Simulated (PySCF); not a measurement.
# C4H12Rh (-2): ligand-field states

Wanted: ligand-field states for C4H12Rh (-2).

Computed with PySCF 2.14.0 and routines of our own; the level stands in each step. Atoms count from 0.

## (1) The starting structure

17 atoms, charge -2, states of the metal's open shell are computed; geometry from: model start, shaken.

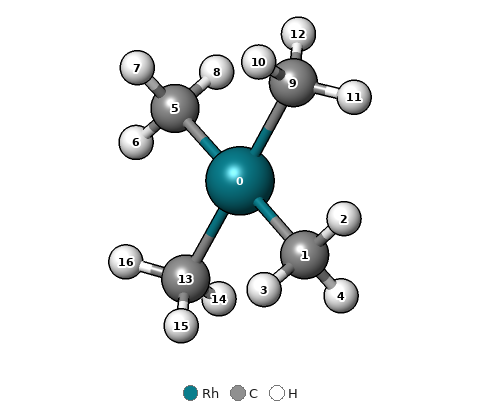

The starting geometry (rhodium blue, carbon grey, hydrogen white); sticks join atoms by distance alone.

## (2) Relaxing the molecule at PBE0-D3(BJ)/def2-SVP

Job settings and geometry (Å):

```
{"job": {"xc": "PBE0", "basis": "def2-SVP", "d3": "d3bj", "grid": 1, "maxiter": 45, "solvent": "water", "kind": "geom"}, "charge": -2, "metal": "Rh", "open_shell": "d7"}
Rh     0.000020     0.004480    -0.004110
C      2.066640    -0.006820    -0.014870
H      2.457120     1.053770    -0.007380
H      2.446910    -0.509480     0.900530
H      2.457800    -0.530790    -0.895620
C     -2.069570    -0.020160    -0.006860
H     -2.484740    -1.053010    -0.027630
H     -2.459750     0.497820     0.899250
H     -2.453870     0.514030    -0.932930
C     -0.008080     2.079270     0.001700
H     -0.022950     2.449060     1.018980
H      0.883040     2.472140    -0.528940
H     -0.895660     2.469490    -0.525590
C     -0.001680    -2.078340     0.000960
H     -0.018380    -2.455080    -1.013280
H      0.871970    -2.443330     0.518620
H     -0.904800    -2.426220     0.528260
```

Command:

```
$ OMP_NUM_THREADS=1 python lf_run.py task.json out
```

The driver reads the jobs from task.json and runs them one after another.

Output:

```text
step   0  E = -269.95136849  max force = 0.024784
step   1  E = -269.96314311  max force = 0.011354
step   2  E = -269.96358805  max force = 0.007117
step   3  E = -269.96554717  max force = 0.004815
step   4  E = -269.96634215  max force = 0.003716
step   5  E = -269.96670847  max force = 0.002502
step   6  E = -269.96691492  max force = 0.002064
step   7  E = -269.96701808  max force = 0.001550
step   8  E = -269.96704346  max force = 0.000537
step   9  E = -269.96704696  max force = 0.000180
optimisation converged
```

It took 6.8 min on 1 thread of Arm Neoverse V1, shared host; peak memory 1.4 GiB.

Along the way:

| step | energy from step 0 (eV) | largest force component (eV/Å) |
| --- | --- | --- |
| 0 | 0.0000 | 1.2744 |
| 1 | -0.3204 | 0.5838 |
| 2 | -0.3325 | 0.3660 |
| 3 | -0.3858 | 0.2476 |
| 4 | -0.4075 | 0.1911 |
| 5 | -0.4174 | 0.1287 |
| 6 | -0.4230 | 0.1061 |
| 7 | -0.4258 | 0.0797 |
| 8 | -0.4265 | 0.0276 |
| 9 | -0.4266 | 0.0093 |

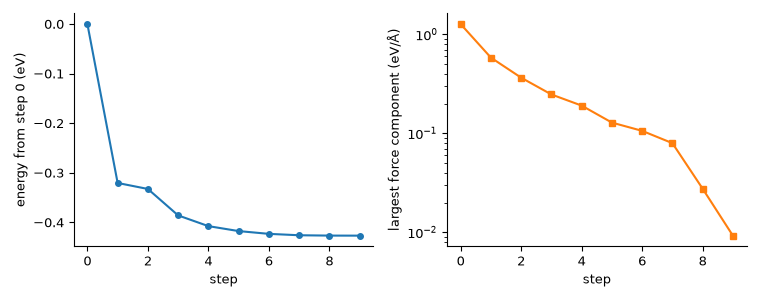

Energy and largest force along the relaxation.

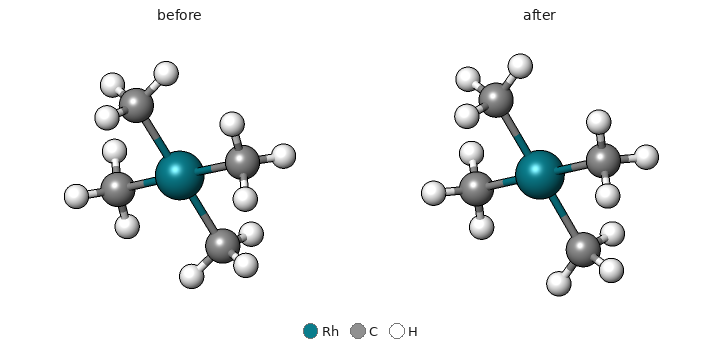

The geometry before (left) and after (right).

Close pairs (by a distance rule), those that changed most:

| bond | before (Å) | after (Å) | change (Å) |
| --- | --- | --- | --- |
| Rh0–C1 | 2.067 | 2.145 | +0.078 |
| Rh0–C5 | 2.070 | 2.145 | +0.075 |
| Rh0–C9 | 2.075 | 2.134 | +0.060 |
| Rh0–C13 | 2.083 | 2.133 | +0.050 |
| C13–H14 | 1.082 | 1.118 | +0.036 |
| C9–H10 | 1.083 | 1.118 | +0.035 |
| C13–H15 | 1.079 | 1.112 | +0.033 |
| C5–H8 | 1.136 | 1.115 | -0.021 |

Where it ended (Å):

```
Rh   -0.0075    0.0013   -0.0108
C     2.1371    0.0321    0.0183
H     2.6243    1.0322   -0.0495
H     2.5823   -0.4433    0.9240
H     2.5765   -0.5529   -0.8248
C    -2.1520   -0.0317   -0.0387
H    -2.6355   -1.0345    0.0138
H    -2.5914    0.5374    0.8153
H    -2.6012    0.4571   -0.9351
C    -0.0850    2.1306   -0.1365
H    -0.1014    2.4300    0.9403
H     0.7921    2.6658   -0.5602
H    -0.9899    2.6071   -0.5729
C     0.0686   -2.1255    0.1339
H     0.0768   -2.4330   -0.9409
H     0.9764   -2.5990    0.5677
H    -0.8062   -2.6567    0.5673
```

| at the end point | value |
| --- | --- |
| point group (found at 0.08 Å tolerance) | Ci |
| rotational constants (GHz, main isotopes) | 3.241, 3.096, 1.647 |
| ⟨S²⟩ | 0.754 |

## (3) Ligand-field states: state-averaged CASSCF in water

Job settings and geometry (Å):

```
{"job": {"kind": "lf", "basis": {"metal": "x2c-TZVPall", "ligand": "x2c-SVPall"}, "nevpt": true, "solvent": "water"}, "charge": -2, "metal": "Rh", "open_shell": "d7"}
Rh     0.000000     0.000000     0.000000
C      2.144869    -0.023587    -0.000000
H      2.655137     0.967180    -0.003913
H      2.590745    -0.572741     0.862474
H      2.558419    -0.556671    -0.889319
C     -2.144869     0.023587     0.000000
H     -2.655137    -0.967180     0.003913
H     -2.558419     0.556671     0.889319
H     -2.590745     0.572741    -0.862474
C     -0.023463     2.133594    -0.000000
H     -0.014333     2.368602     1.092834
H      0.860513     2.670760    -0.406546
H     -0.922609     2.657709    -0.391391
C      0.023463    -2.133594     0.000000
H      0.014333    -2.368602    -1.092834
H      0.922609    -2.657709     0.391391
H     -0.860513    -2.670760     0.406546
```

Level: state-averaged CASSCF of the metal d shell, SC-NEVPT2 on the averaged canonical orbitals, state-interaction spin-orbit coupling.

Output:

```text
basis functions 179, electrons 83, active (7e, 5o)
stage 1: DIIS on the effective Fock matrix, level shift 0.30
cycle   1  E = -4930.5355176144  dE = -4.931e+03  max|g| = 3.402e+00
cycle   2  E = -4935.9083153589  dE = -5.373e+00  max|g| = 1.949e+00
cycle   3  E = -4936.1344604133  dE = -2.261e-01  max|g| = 2.242e+00
cycle   4  E = -4939.2716340044  dE = -3.137e+00  max|g| = 2.032e-01
cycle   5  E = -4939.4071238608  dE = -1.355e-01  max|g| = 9.257e-02
cycle   6  E = -4939.4230979079  dE = -1.597e-02  max|g| = 4.064e-02
cycle   7  E = -4939.4271701826  dE = -4.072e-03  max|g| = 2.448e-02
cycle   8  E = -4939.4284431733  dE = -1.273e-03  max|g| = 1.078e-02
cycle   9  E = -4939.4286766796  dE = -2.335e-04  max|g| = 7.676e-03
cycle  10  E = -4939.4287599013  dE = -8.322e-05  max|g| = 5.356e-03
cycle  11  E = -4939.4287921291  dE = -3.223e-05  max|g| = 3.671e-03
cycle  12  E = -4939.4288061515  dE = -1.402e-05  max|g| = 2.404e-03
cycle  13  E = -4939.4288129722  dE = -6.821e-06  max|g| = 1.534e-03
cycle  14  E = -4939.4288160750  dE = -3.103e-06  max|g| = 9.833e-04
cycle  15  E = -4939.4288172519  dE = -1.177e-06  max|g| = 6.318e-04
cycle  16  E = -4939.4288177754  dE = -5.235e-07  max|g| = 4.062e-04
cycle  17  E = -4939.4288180270  dE = -2.516e-07  max|g| = 2.583e-04
cycle  18  E = -4939.4288181496  dE = -1.226e-07  max|g| = 1.648e-04
cycle  19  E = -4939.4288182198  dE = -7.022e-08  max|g| = 1.056e-04
cycle  20  E = -4939.4288182553  dE = -3.545e-08  max|g| = 7.920e-05
cycle  21  E = -4939.4288182741  dE = -1.886e-08  max|g| = 5.905e-05
cycle  22  E = -4939.4288182861  dE = -1.191e-08  max|g| = 4.073e-05
cycle  23  E = -4939.4288182918  dE = -5.763e-09  max|g| = 2.758e-05
cycle  24  E = -4939.4288182946  dE = -2.826e-09  max|g| = 1.738e-05
cycle  25  E = -4939.4288182959  dE = -1.292e-09  max|g| = 1.019e-05
cycle  26  E = -4939.4288182965  dE = -5.784e-10  max|g| = 6.875e-06
converged average energy = -4939.4288182965

 mult deg   label        CASSCF/cm-1   NEVPT2/cm-1
   2   1   2Ag                 0.0           0.0
   2   1   2Ag              1161.8        1868.5
   2   1   2Ag              1412.5        2331.2
   2   1   2Ag              7455.4        6675.2
   4   1   4Ag             21623.4       34271.7
   4   1   4Ag             22367.7       35190.6
   4   1   4Ag             22969.2       35724.2
   4   1   4Ag             23438.2       36324.6
   4   1   4Ag             29986.5       41130.8
   4   1   4Ag             30151.6       41305.4
   2   1   2Ag             31605.8       42578.7
   2   1   2Ag             32466.9       43513.0
   2   1   2Ag             32848.8       43871.0
   2   1   2Ag             34459.3       44595.0
   2   1   2Ag             35893.8       45947.0
   2   1   2Ag             37850.2       48657.8
   2   1   2Ag             38925.8       49338.5
   2   1   2Ag             39517.1       49914.3
   2   1   2Ag             39936.3       49935.1
   2   1   2Ag             40201.7       50301.8
   2   1   2Ag             40330.1       50585.2
   2   1   2Ag             40706.6       50883.8
   2   1   2Ag             42359.1       50964.2
   2   1   2Ag             42500.0       51119.2
   2   1   2Ag             40969.2       51353.5
   2   1   2Ag             58859.3       66832.6
   4   1   4Ag             59497.7       78187.0
   4   1   4Ag             63185.5       81459.0
   4   1   4Ag             63613.8       82054.9
   4   1   4Ag             72978.6       89880.1
   2   1   2Ag             72385.7       90260.1
   2   1   2Ag             73330.6       91140.7
   2   1   2Ag             73689.0       91565.6
   2   1   2Ag             75199.8       92433.1
   2   1   2Ag             75301.9       92502.9
   2   1   2Ag             77095.2       93291.1
   2   1   2Ag             75966.1       93304.1
   2   1   2Ag             76221.7       93764.2
   2   1   2Ag             76789.4       94368.8
   2   1   2Ag             80179.5       96150.9
   2   1   2Ag             80496.8       96601.9
   2   1   2Ag             83628.0       99785.7
   2   1   2Ag             86711.9      101914.5
   2   1   2Ag             86821.3      102012.3
   2   1   2Ag             87685.7      102875.4
   2   1   2Ag             90825.5      104810.3
   2   1   2Ag             97706.4      110507.1
   2   1   2Ag            102250.6      114495.5
   2   1   2Ag            102447.2      114763.0
   2   1   2Ag            105045.1      116910.3

spin-orbit levels / cm-1
      0.00  x2  2Ag 0.85 2Ag 0.09 2Ag 0.05
   1789.48  x2  2Ag 0.55 2Ag 0.42
   3912.26  x2  2Ag 0.52 2Ag 0.35 2Ag 0.13
   7377.33  x2  2Ag 0.97
  33888.27  x2  4Ag 0.65 4Ag 0.17 4Ag 0.15
  34176.25  x2  4Ag 0.62 4Ag 0.20 4Ag 0.10
  35131.01  x2  4Ag 0.40 4Ag 0.23 4Ag 0.22
  35499.43  x2  4Ag 0.60 4Ag 0.17 4Ag 0.14
  36366.61  x2  4Ag 0.64 4Ag 0.16 4Ag 0.12
  36606.06  x2  4Ag 0.35 4Ag 0.30 4Ag 0.17
  37478.49  x2  4Ag 0.50 4Ag 0.26 4Ag 0.14
  37890.87  x2  4Ag 0.60 4Ag 0.17 4Ag 0.17
  40748.35  x2  4Ag 0.45 4Ag 0.33 2Ag 0.09
  41633.30  x2  4Ag 0.78 4Ag 0.20
  41896.54  x2  4Ag 0.73 4Ag 0.25
  42085.96  x2  4Ag 0.58 4Ag 0.39
  42645.92  x2  2Ag 0.63 2Ag 0.16 2Ag 0.08
  43725.18  x2  2Ag 0.43 2Ag 0.42 2Ag 0.05
  45230.68  x2  2Ag 0.34 2Ag 0.28 2Ag 0.20
  45640.64  x2  2Ag 0.77 2Ag 0.06 4Ag 0.04
  46422.76  x2  2Ag 0.83 2Ag 0.04 2Ag 0.03
  49452.37  x2  2Ag 0.90
  50158.48  x2  2Ag 0.78 2Ag 0.05 2Ag 0.04
  50561.23  x2  2Ag 0.64 2Ag 0.18 2Ag 0.09
  50725.51  x2  2Ag 0.55 2Ag 0.22 2Ag 0.08
  50989.09  x2  2Ag 0.83 2Ag 0.06 2Ag 0.03
  51213.54  x2  2Ag 0.73 2Ag 0.10 2Ag 0.04
  51430.35  x2  2Ag 0.44 2Ag 0.17 2Ag 0.12
  51612.54  x2  2Ag 0.35 2Ag 0.25 2Ag 0.20
  52087.67  x2  2Ag 0.68 2Ag 0.17 2Ag 0.08
```

It took 21 s on 1 thread of Arm Neoverse V1, shared host; peak memory 0.82 GiB.

Warnings kept with the result: an active orbital is not mainly the metal shell.

An active orbital is only 67 % metal, under the run's own bar for a metal shell, so levels, ζ, ground spin and magnetism of this run may not be those of the metal's shell and are not read here.

## (4) Ligand-field states: state-averaged CASSCF (basis x2c-TZVPall) in water

The job, as its differences from that of step 3:

```diff
@@ -1,2 +1,2 @@
-{"job": {"kind": "lf", "basis": {"metal": "x2c-TZVPall", "ligand": "x2c-SVPall"}, "nevpt": true, "solvent": "water"}, "charge": -2, "metal": "Rh", "open_shell": "d7"}
+{"job": {"kind": "lf", "basis": "x2c-TZVPall", "nevpt": true, "solvent": "water"}, "charge": -2, "metal": "Rh", "open_shell": "d7"}
 Rh     0.000000     0.000000     0.000000
```

With the program's defaults for keys left out, this is: state-averaged CASSCF of the metal d shell, SC-NEVPT2 on the averaged canonical orbitals, state-interaction spin-orbit coupling.

Output:

```text
basis functions 259, electrons 83, active (7e, 5o)
stage 1: DIIS on the effective Fock matrix, level shift 0.30
cycle   1  E = -4929.2644712627  dE = -4.929e+03  max|g| = 3.030e+00
cycle   2  E = -4935.2473800077  dE = -5.983e+00  max|g| = 2.057e+00
cycle   3  E = -4933.9495350615  dE =  1.298e+00  max|g| = 2.296e+00
cycle   4  E = -4938.9125878864  dE = -4.963e+00  max|g| = 2.626e-01
cycle   5  E = -4939.3735785341  dE = -4.610e-01  max|g| = 1.385e-01
cycle   6  E = -4939.4992236262  dE = -1.256e-01  max|g| = 1.200e-01
cycle   7  E = -4939.5649736232  dE = -6.575e-02  max|g| = 7.254e-02
cycle   8  E = -4939.6012042424  dE = -3.623e-02  max|g| = 4.705e-02
cycle   9  E = -4939.6123580474  dE = -1.115e-02  max|g| = 2.133e-02
cycle  10  E = -4939.6140926103  dE = -1.735e-03  max|g| = 8.913e-03
cycle  11  E = -4939.6144614016  dE = -3.688e-04  max|g| = 7.041e-03
cycle  12  E = -4939.6146016080  dE = -1.402e-04  max|g| = 4.018e-03
cycle  13  E = -4939.6146310234  dE = -2.942e-05  max|g| = 3.469e-03
cycle  14  E = -4939.6146586513  dE = -2.763e-05  max|g| = 1.899e-03
cycle  15  E = -4939.6146650465  dE = -6.395e-06  max|g| = 1.694e-03
cycle  16  E = -4939.6146687933  dE = -3.747e-06  max|g| = 1.405e-03
cycle  17  E = -4939.6146711289  dE = -2.336e-06  max|g| = 1.137e-03
cycle  18  E = -4939.6146726989  dE = -1.570e-06  max|g| = 8.408e-04
cycle  19  E = -4939.6146734513  dE = -7.524e-07  max|g| = 6.486e-04
cycle  20  E = -4939.6146739009  dE = -4.496e-07  max|g| = 4.923e-04
cycle  21  E = -4939.6146741115  dE = -2.106e-07  max|g| = 3.900e-04
cycle  22  E = -4939.6146742528  dE = -1.413e-07  max|g| = 3.063e-04
cycle  23  E = -4939.6146743439  dE = -9.109e-08  max|g| = 2.377e-04
cycle  24  E = -4939.6146744015  dE = -5.757e-08  max|g| = 1.746e-04
cycle  25  E = -4939.6146744325  dE = -3.100e-08  max|g| = 1.319e-04
cycle  26  E = -4939.6146744493  dE = -1.685e-08  max|g| = 9.961e-05
cycle  27  E = -4939.6146744591  dE = -9.753e-09  max|g| = 7.009e-05
cycle  28  E = -4939.6146744638  dE = -4.731e-09  max|g| = 5.370e-05
cycle  29  E = -4939.6146744670  dE = -3.169e-09  max|g| = 4.002e-05
cycle  30  E = -4939.6146744689  dE = -1.916e-09  max|g| = 2.926e-05
cycle  31  E = -4939.6146744702  dE = -1.311e-09  max|g| = 2.136e-05
cycle  32  E = -4939.6146744712  dE = -9.895e-10  max|g| = 1.565e-05
cycle  33  E = -4939.6146744720  dE = -8.076e-10  max|g| = 1.334e-05
cycle  34  E = -4939.6146744726  dE = -6.148e-10  max|g| = 1.119e-05
cycle  35  E = -4939.6146744731  dE = -4.475e-10  max|g| = 8.947e-06
converged average energy = -4939.6146744731

 mult deg   label        CASSCF/cm-1   NEVPT2/cm-1
   2   1   2Ag                 0.0           0.0
   2   1   2Ag              1110.4        2049.2
   2   1   2Ag              1365.3        2575.2
   2   1   2Ag              7431.9        7052.7
   4   1   4Ag             19752.0       32941.8
   4   1   4Ag             20453.5       33808.5
   4   1   4Ag             21014.4       34289.6
   4   1   4Ag             21455.9       34878.9
   4   1   4Ag             28027.8       39539.1
   4   1   4Ag             28154.0       39693.8
   2   1   2Ag             29576.2       40977.7
   2   1   2Ag             30409.8       41918.5
   2   1   2Ag             30791.2       42279.4
   2   1   2Ag             32411.5       42969.7
   2   1   2Ag             33745.6       44148.8
   2   1   2Ag             35855.4       47042.9
   2   1   2Ag             36911.1       47675.2
   2   1   2Ag             37454.0       48100.7
   2   1   2Ag             37924.8       48247.3
   2   1   2Ag             38154.7       48559.1
   2   1   2Ag             38222.6       48616.3
   2   1   2Ag             40217.5       49045.8
   2   1   2Ag             40314.8       49142.2
   2   1   2Ag             38746.6       49198.2
   2   1   2Ag             38941.0       49642.9
   2   1   2Ag             56817.4       65125.8
   4   1   4Ag             56087.1       74873.7
   4   1   4Ag             59497.1       77815.7
   4   1   4Ag             59946.3       78422.1
   4   1   4Ag             69005.1       85859.9
   2   1   2Ag             69013.6       86932.9
   2   1   2Ag             70000.4       87777.9
   2   1   2Ag             70353.1       88216.0
   2   1   2Ag             71602.5       88806.5
   2   1   2Ag             71740.4       88986.7
   2   1   2Ag             72377.7       89695.2
   2   1   2Ag             73707.2       89762.9
   2   1   2Ag             72587.0       90065.4
   2   1   2Ag             73057.0       90587.8
   2   1   2Ag             76571.5       92455.8
   2   1   2Ag             76900.4       92912.8
   2   1   2Ag             79797.1       95909.8
   2   1   2Ag             82940.2       97961.5
   2   1   2Ag             83048.5       98054.2
   2   1   2Ag             83785.0       98752.4
   2   1   2Ag             86993.6      100622.7
   2   1   2Ag             94055.0      106564.2
   2   1   2Ag             98304.8      110178.5
   2   1   2Ag             98508.2      110452.5
   2   1   2Ag            101194.5      112714.2

spin-orbit levels / cm-1
      0.00  x2  2Ag 0.87 2Ag 0.08 2Ag 0.04
   1970.46  x2  2Ag 0.56 2Ag 0.40
   4084.48  x2  2Ag 0.54 2Ag 0.34 2Ag 0.12
   7726.72  x2  2Ag 0.98
  32495.60  x2  4Ag 0.63 4Ag 0.18 4Ag 0.15
  32780.44  x2  4Ag 0.59 4Ag 0.21 4Ag 0.11
  33712.16  x2  4Ag 0.37 4Ag 0.25 4Ag 0.22
  34066.39  x2  4Ag 0.57 4Ag 0.18 4Ag 0.15
  34929.09  x2  4Ag 0.62 4Ag 0.16 4Ag 0.13
  35169.03  x2  4Ag 0.32 4Ag 0.32 4Ag 0.18
  36035.59  x2  4Ag 0.47 4Ag 0.27 4Ag 0.15
  36440.68  x2  4Ag 0.59 4Ag 0.18 4Ag 0.17
  39141.30  x2  4Ag 0.44 4Ag 0.34 2Ag 0.09
  40023.35  x2  4Ag 0.77 4Ag 0.21
  40261.61  x2  4Ag 0.72 4Ag 0.25
  40446.82  x2  4Ag 0.57 4Ag 0.40
  41006.90  x2  2Ag 0.63 2Ag 0.17 2Ag 0.08
  42099.47  x2  2Ag 0.43 2Ag 0.41 2Ag 0.07
  43584.60  x2  2Ag 0.34 2Ag 0.28 2Ag 0.21
  43995.76  x2  2Ag 0.76 2Ag 0.06 4Ag 0.05
  44633.00  x2  2Ag 0.81 2Ag 0.05 2Ag 0.04
  47813.52  x2  2Ag 0.90
  48433.77  x2  2Ag 0.72 2Ag 0.08 2Ag 0.05
  48801.32  x2  2Ag 0.47 2Ag 0.23 2Ag 0.13
  48973.12  x2  2Ag 0.54 2Ag 0.24 2Ag 0.06
  49176.71  x2  2Ag 0.58 2Ag 0.30 2Ag 0.04
  49290.12  x2  2Ag 0.53 2Ag 0.28 2Ag 0.06
  49581.99  x2  2Ag 0.28 2Ag 0.26 2Ag 0.20
  49712.37  x2  2Ag 0.35 2Ag 0.31 2Ag 0.13
  50291.20  x2  2Ag 0.67 2Ag 0.14 2Ag 0.12
```

Run time: 47 s. Hardware: 1 thread of Arm Neoverse V1, shared host; peak memory 1.1 GiB.

Warnings kept with the result: an active orbital is not mainly the metal shell.

An active orbital is only 63 % metal, under the run's own bar for a metal shell, so levels, ζ, ground spin and magnetism of this run may not be those of the metal's shell and are not read here.

[end of part 1 of 2]
